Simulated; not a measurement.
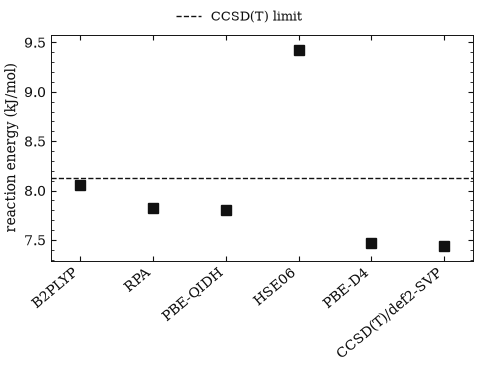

Electronic reaction energy of Si₂H₅SeOF (F[SiH]([SeH])O[SiH3]) + SiHCl₃ (Cl[SiH](Cl)Cl) → SiHSeCl₃ (Cl[Si](Cl)(Cl)[SeH]) + Si₂H₅OF (F[SiH2]O[SiH3]) (SMILES in brackets) at several levels (functionals in def2-TZVPP unless a basis is named), isolated molecules at PBE0-D4 triple-zeta geometries, minima by their frequencies, no zero-point or thermal terms. The line is frozen-core CCSD(T) at the basis limit (MP2 extrapolated from triple and quadruple zeta, plus CCSD(T) less MP2 in a smaller set). B2PLYP, RPA and PBE-QIDH hold a correlation term that converges slowly with the basis, so part of the distance to the limit is basis error. No dispersion term is added to B2PLYP, PBE-QIDH and HSE06. The distance of CCSD(T)/def2-SVP to the limit includes basis error.

What do zero-point energy and temperature add?

Answer. Zero-point change −0.8 kJ/mol; at 298.15 K and 1 bar the CCSD(T) limit plus thermal terms gives an enthalpy of reaction of 8.1 and a free energy of 5.1 kJ/mol (harmonic PBE0-D4 modes, ideal gas).

What range do the values span, the line included?

Answer. From 7.4 kJ/mol (CCSD(T)/def2-SVP) to 9.4 kJ/mol (HSE06).

Note: no scalar relativity up to krypton; outer-core shells are correlated without core-valence functions, which makes the correlated values less sure; one conformer of each flexible molecule.
